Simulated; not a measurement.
# AlGaP₂: crystal structure

AlGaP₂, tetragonal, space group P4̄m2 (No. 115); a = 3.868 Å and c = 5.459 Å. This is the relaxed structure, by r²SCAN.

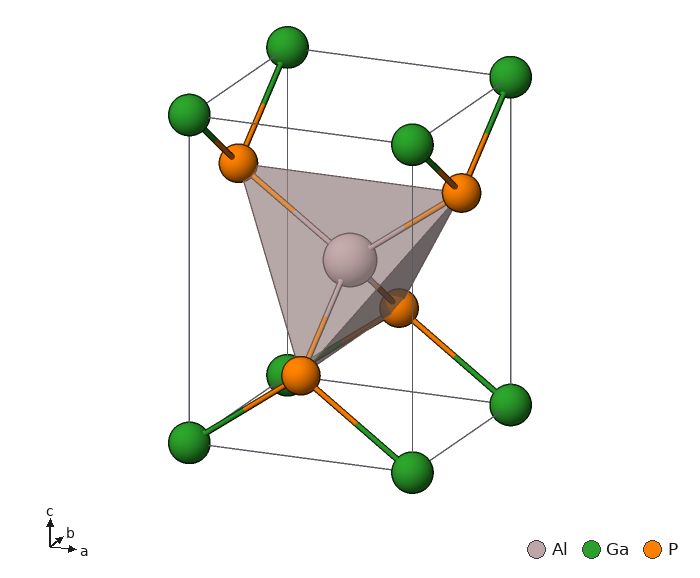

The Al atoms sit inside the shaded polyhedra. The frame is the conventional cell.

Around each Al lie four P, at the corners of a regular tetrahedron, 2.37 Å away. Around each Ga lie four P, at the corners of a regular tetrahedron, 2.37 Å away. The AlP₄ tetrahedra share corners with one another. The GaP₄ tetrahedra share corners with one another. Each P is bound to two Al and two Ga. The bonds link all atoms into one three-dimensional net.

The conventional cell holds 1 formula unit in 81.7 Å³, which makes a density of 3.23 g/cm³. This arrangement was built for the calculation; it isn't taken from a measured crystal.

Run time: 13 s on 4 threads of Arm Neoverse V1, shared host (cell relaxation, r2SCAN, AlGaP2, 4 atoms, k-mesh 6×6×4, cutoff 500 eV).
